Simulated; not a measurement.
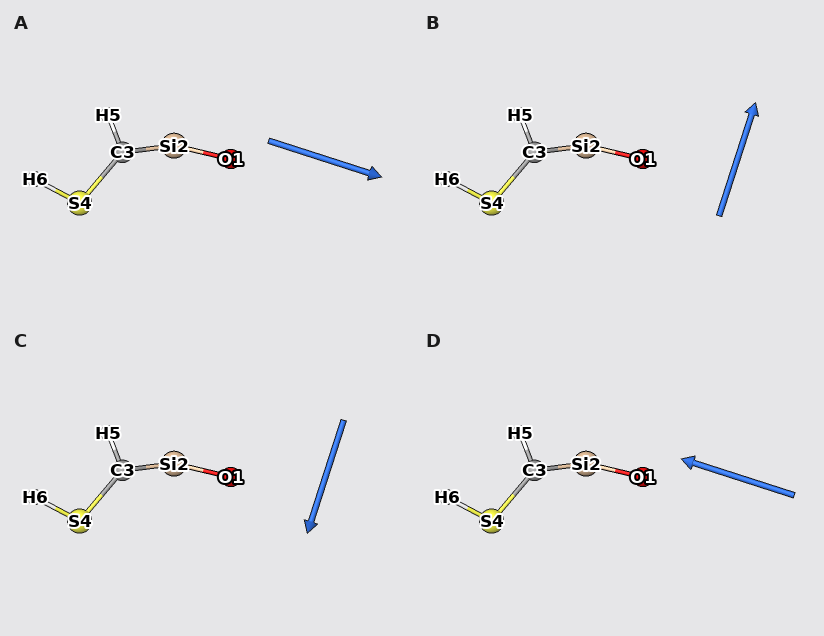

The same molecule four times, each with an arrow. The geometry was computed by an optimisation with PBE-D4/def2-SVP. No frequency run is at hand to confirm it as a minimum. Properties computed with RKS PBE-D4/def2-SVP.

Which arrow points along the dipole moment, from the negative to the positive end?

Answer. D. The dipole moment is 4.00 D; it points from the side of O1 to the side of H6 (the outermost atoms at the two ends).

The run behind this (6 atoms in its input) needed 16 s of wall time on 2 threads of Arm Neoverse V2. The host was shared with other jobs. The program was a development build.
